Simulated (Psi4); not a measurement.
## C₂H₃BFN: energy and gradient calculation (part 1 of 2)

System: C₂H₃BFN, multiplicity 3.
Method: M06-2X/def2-SVP, UKS (Psi4 1.11).

The geometry is that of the parent species in another charge or spin state. The geometry comes from this level: PBE0-D4/def2-TZVP.

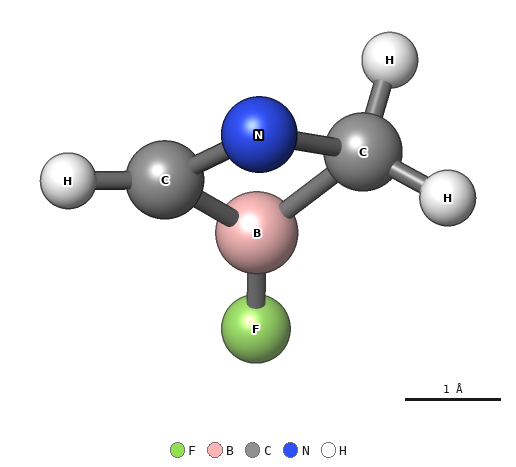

Fig. 1: The structure as given in the input (ball-and-stick view, seen at a tilt). Bond lengths as drawn: B–C 1.55 to 1.58 Å, B–F 1.31 Å, C–H 1.09 Å and C–N 1.29 to 1.51 Å.

The input (c2h3bfn.py)
```python
import psi4

psi4.set_memory(2200000000)
psi4.set_num_threads(1)
psi4.set_output_file('output.dat', False)

geom = psi4.geometry("""
0 3
F
B 1 1.311859
C 2 1.553241 1 135.61418
N 3 1.290611 2 90.66778 1 151.06682
C 4 1.510305 3 99.22961 2 11.08004
H 3 1.08709 4 122.5784 5 -177.30916
H 5 1.092518 4 113.04483 3 -130.87369
H 5 1.090386 7 109.00334 4 122.73864
symmetry c1
""")

options = {'basis': 'def2-SVP', 'reference': 'uks', 'puream': True, 'e_convergence': 1e-09, 'd_convergence': 1e-08, 'scf_type': 'pk', 'dft_radial_points': 99, 'dft_spherical_points': 590, 'maxiter': 100}
psi4.set_options(options)

result, w = psi4.gradient('M06-2X', molecule=geom, return_wfn=True)
psi4.oeprop(w, 'QUADRUPOLE', 'WIBERG_LOWDIN_INDICES', 'DIPOLE')
print('gradient / Eh bohr^-1')
print(result.np.round(6))
print(f'energy = {w.energy():.10f} Eh')
```

Run as:
```bash
python c2h3bfn.py
```

What the program printed
```
Psi4 1.11 release

gradient() will perform analytic gradient computation.

   => Loading Basis Set <=

    Name: DEF2-SVP
    Role: ORBITAL
    Keyword: BASIS

         ---------------------------------------------------------
                                   SCF
                              UKS Reference
                        1 Threads,   2098 MiB Core
         ---------------------------------------------------------

  ==> Geometry <==

    Molecular point group: c1
    Full point group: C1

    Geometry (in Angstrom), charge = 0, multiplicity = 3:

       Center              X                  Y                   Z               Mass
    ------------   -----------------  -----------------  -----------------  -----------------
         F           -0.222328741294     0.058191374531    -1.771042255392    18.998403162730
         B           -0.222328741294     0.058191374531    -0.459183255392    11.009305360000
         C           -0.222328741294    -1.028279729841     0.650833926207    12.000000000000
         N            0.402012623138    -0.231647292782     1.451615653149    14.003074004430
         C            0.276712380663     1.050845208634     0.663875831841    12.000000000000
         H           -0.393637744616    -2.076259342487     0.883549686222     1.007825032230
         H            1.226256929117     1.579954264643     0.554311523447     1.007825032230
         H           -0.446083955084     1.713578506800     1.140626984465     1.007825032230

  Running in c1 symmetry.

  Rotational constants: A =      0.41573  B =      0.15326  C =      0.11599 [cm^-1]
  Rotational constants: A =  12463.16204  B =   4594.75126  C =   3477.18048 [MHz]
  Nuclear repulsion =  145.302492501054076

  Charge       = 0
  Multiplicity = 3
  Electrons    = 36
  Nalpha       = 19
  Nbeta        = 17

  ==> Algorithm <==

  SCF Algorithm Type is PK.
  DIIS enabled.
  MOM disabled.
  Fractional occupation disabled.
  Guess Type is SAD.
  Energy threshold   = 1.00e-09
  Density threshold  = 1.00e-08
  Integral threshold = 1.00e-12

  ==> Primary Basis <==

  Basis Set: DEF2-SVP
    Blend: DEF2-SVP
    Number of shells: 39
    Number of basis functions: 85
    Number of Cartesian functions: 90
    Spherical Harmonics?: true
    Max angular momentum: 2

  ==> DFT Potential <==

   => LibXC <=

    Version 7.1.2

   => Composite Functional: M06-2X <=

    Deriv               =              1
    GGA                 =           TRUE
    Meta                =           TRUE

    Exchange Hybrid     =           TRUE
    MP2 Hybrid          =          FALSE

   => Exchange Functionals <=

    1.0000   XC_HYB_MGGA_X_M06_2X

   => Exact (HF) Exchange <=

    0.5400               HF

   => Correlation Functionals <=

    1.0000   XC_MGGA_C_M06_2X

   => LibXC Density Thresholds  <==

    XC_MGGA_C_M06_2X:  1.00E-12
    XC_HYB_MGGA_X_M06_2X:  1.00E-15

   => Molecular Quadrature <=

    Radial Scheme          =       TREUTLER
    Pruning Scheme         =           NONE
    Nuclear Scheme         =       TREUTLER

    Blocking Scheme        =         OCTREE
    BS radius alpha        =              1
    Pruning alpha          =              1
    Radial Points          =             99
    Spherical Points       =            590
    Total Points           =         442770
    Total Blocks           =           3162
    Max Points             =            256
    Max Functions          =             84
    Weights Tolerance      =       1.00E-15

  ==> Integral Setup <==

  Using in-core PK algorithm.
   Calculation information:
      Number of atoms:                   8
      Number of AO shells:              39
      Number of primitives:             75
      Number of atomic orbitals:        90
      Number of basis functions:        85

      Integral cutoff                 1.00e-12
      Number of threads:                 1

  Performing in-core PK
  Using 13362680 doubles for integral storage.
  We computed 290982 shell quartets total.
  Whereas there are 304590 unique shell quartets.

  ==> DiskJK: Disk-Based J/K Matrices <==

    J tasked:                  Yes
    K tasked:                  Yes
    wK tasked:                  No
    Memory [MiB]:              398
    Schwarz Cutoff:          1E-12

  Cached 50.0% of DFT collocation blocks in 1.119 [GiB].

  Minimum eigenvalue in the overlap matrix is 2.5975593237E-03.
  Reciprocal condition number of the overlap matrix is 4.3880236961E-04.
    Using symmetric orthogonalization.

  ==> Pre-Iterations <==

  SCF Guess: Superposition of Atomic Densities via on-the-fly atomic UHF (no occupation information).

   -------------------------
    Irrep   Nso     Nmo
   -------------------------
     A         85      85
   -------------------------
    Total      85      85
   -------------------------

  ==> Iterations <==

                        Total Energy        Delta E     RMS |[F,P]|

   @UKS iter SAD:  -256.66656517864590   -2.56667e+02   0.00000e+00
   @UKS iter   1:  -256.90676864910012   -2.40203e-01   6.07390e-03 DIIS/ADIIS
   @UKS iter   2:  -256.96085363496337   -5.40850e-02   4.94014e-03 DIIS/ADIIS
   @UKS iter   3:  -257.04455047392730   -8.36968e-02   4.70699e-04 DIIS/ADIIS
   @UKS iter   4:  -257.04515008783295   -5.99614e-04   2.89189e-04 DIIS/ADIIS
   @UKS iter   5:  -257.04552919662126   -3.79109e-04   8.96504e-05 DIIS
   @UKS iter   6:  -257.04559373602922   -6.45394e-05   3.32630e-05 DIIS
   @UKS iter   7:  -257.04561521820665   -2.14822e-05   2.20886e-05 DIIS
   @UKS iter   8:  -257.04562280640835   -7.58820e-06   8.23638e-06 DIIS
   @UKS iter   9:  -257.04562442032051   -1.61391e-06   4.14054e-06 DIIS
   @UKS iter  10:  -257.04562506789466   -6.47574e-07   2.01517e-06 DIIS
   @UKS iter  11:  -257.04562524527398   -1.77379e-07   1.11555e-06 DIIS
   @UKS iter  12:  -257.04562528282992   -3.75559e-08   7.55528e-07 DIIS
   @UKS iter  13:  -257.04562530164031   -1.88104e-08   3.92755e-07 DIIS
   @UKS iter  14:  -257.04562531087993   -9.23961e-09   1.99916e-07 DIIS
   @UKS iter  15:  -257.04562531339366   -2.51373e-09   9.04487e-08 DIIS
   @UKS iter  16:  -257.04562531370777   -3.14117e-10   5.34271e-08 DIIS
   @UKS iter  17:  -257.04562531374467   -3.68914e-11   2.36462e-08 DIIS
   @UKS iter  18:  -257.04562531375308   -8.41283e-12   9.37520e-09 DIIS
  Energy and wave function converged.

  ==> Post-Iterations <==

   Electrons on quadrature grid:
      Nalpha   =   19.0000004050 ; deviation = 4.050e-07
      Nbeta    =   17.0000002364 ; deviation = 2.364e-07
      Ntotal   =   36.0000006415 ; deviation = 6.415e-07

   @Spin Contamination Metric:   8.563526091E-03
   @S^2 Expected:                2.000000000E+00
   @S^2 Observed:                2.008563526E+00
   @S   Expected:                1.000000000E+00
   @S   Observed:                1.000000000E+00

    Orbital Energies [Eh]
    ---------------------

    Alpha Occupied:

       1A    -25.250862     2A    -14.825594     3A    -10.591525
       4A    -10.574065     5A     -7.111593     6A     -1.329929
       7A     -1.087963     8A     -0.791298     9A     -0.689905
      10A     -0.624528    11A     -0.611352    12A     -0.566409
      13A     -0.561645    14A     -0.533876    15A     -0.504122
      16A     -0.419284    17A     -0.395605    18A     -0.378427
      19A     -0.204975

    Alpha Virtual:

      20A      0.058588    21A      0.109080    22A      0.146596
      23A      0.151417    24A      0.157330    25A      0.178752
      26A      0.241962    27A      0.262308    28A      0.343429
      29A      0.354346    30A      0.388845    31A      0.427931
      32A      0.493332    33A      0.520358    34A      0.579160
      35A      0.584440    36A      0.603275    37A      0.664322
      38A      0.690288    39A      0.701322    40A      0.722599
      41A      0.743097    42A      0.804451    43A      0.841192
      44A      0.862967    45A      0.881122    46A      1.014029
      47A      1.050043    48A      1.163003    49A      1.188651
      50A      1.251751    51A      1.329464    52A      1.350641
      53A      1.402944    54A      1.429386    55A      1.458183
      56A      1.535372    57A      1.565734    58A      1.671440
      59A      1.680910    60A      1.727434    61A      1.744018
      62A      1.799612    63A      1.829177    64A      1.901756
      65A      1.964872    66A      2.056389    67A      2.079665
      68A      2.127331    69A      2.229817    70A      2.267572
      71A      2.411014    72A      2.488247    73A      2.576559
      74A      2.679782    75A      2.688823    76A      2.712665
      77A      2.853376    78A      2.957617    79A      3.147028
      80A      3.158661    81A      3.168033    82A      3.191897
      83A      3.490677    84A      3.602603    85A      3.951277

    Beta Occupied:

       1A    -25.248955     2A    -14.807592     3A    -10.591009
       4A    -10.571947     5A     -7.108494     6A     -1.324927
       7A     -1.043891     8A     -0.776836     9A     -0.643236
      10A     -0.607771    11A     -0.563496    12A     -0.552756
      13A     -0.545651    14A     -0.512262    15A     -0.477494
      16A     -0.367647    17A     -0.366644

    Beta Virtual:

      18A     -0.125351    19A      0.007120    20A      0.090409
      21A      0.103225    22A      0.149098    23A      0.150646
      24A      0.163635    25A      0.174336    26A      0.233556
      27A      0.248448    28A      0.345462    29A      0.350824
      30A      0.397447    31A      0.449747    32A      0.502771
      33A      0.526540    34A      0.590969    35A      0.594291
      36A      0.620463    37A      0.679987    38A      0.696678
      39A      0.710077    40A      0.728236    41A      0.757077
      42A      0.829604    43A      0.853205    44A      0.891572
      45A      0.903171    46A      1.038730    47A      1.064207
      48A      1.183464    49A      1.206205    50A      1.268841
      51A      1.339183    52A      1.373547    53A      1.404798
      54A      1.434131    55A      1.474720    56A      1.553999
      57A      1.577700    58A      1.679735    59A      1.694980
      60A      1.734419    61A      1.764542    62A      1.805559
      63A      1.835973    64A      1.916234    65A      1.977976
      66A      2.071721    67A      2.101717    68A      2.149993
      69A      2.253364    70A      2.289708    71A      2.437581
      72A      2.504462    73A      2.608659    74A      2.711106
      75A      2.721730    76A      2.733841    77A      2.879188
      78A      2.968724    79A      3.165982    80A      3.169718
      81A      3.182690    82A      3.215762    83A      3.499235
      84A      3.609546    85A      3.953733

    Final Occupation by Irrep:
              A
    DOCC [    17 ]
    SOCC [     2 ]
    NA   [    19 ]
    NB   [    17 ]

  @UKS Final Energy:  -257.04562531375308

   => Energetics <=

    Nuclear Repulsion Energy =            145.3024925010540755
    One-Electron Energy =                -638.3521938601033980
    Two-Electron Energy =                 252.0184851368146610
    DFT Exchange-Correlation Energy =     -16.0144090915184130
    Empirical Dispersion Energy =           0.0000000000000000
    VV10 Nonlocal Energy =                  0.0000000000000000
    Total Energy =                       -257.0456253137530780

  UHF NO Occupations:
  HONO-2 :   17  A 1.9974410
  HONO-1 :   18  A 1.0000000
  HONO-0 :   19  A 1.0000000
  LUNO+0 :   20  A 0.0025590
  LUNO+1 :   21  A 0.0008998
  LUNO+2 :   22  A 0.0003333
  LUNO+3 :   23  A 0.0001556

Computation Completed

Properties will be evaluated at   0.000000,   0.000000,   0.000000 [a0]

Properties computed using the SCF density matrix

 Multipole Moments:

 ------------------------------------------------------------------------------------
     Multipole            Electronic (a.u.)      Nuclear  (a.u.)        Total (a.u.)
```

The Psi4 run behind this (8 atoms in its input) took 2.1 min of wall time on one thread of Intel Xeon Platinum 8259CL (Skylake/Cascade Lake). The host was shared with other jobs.
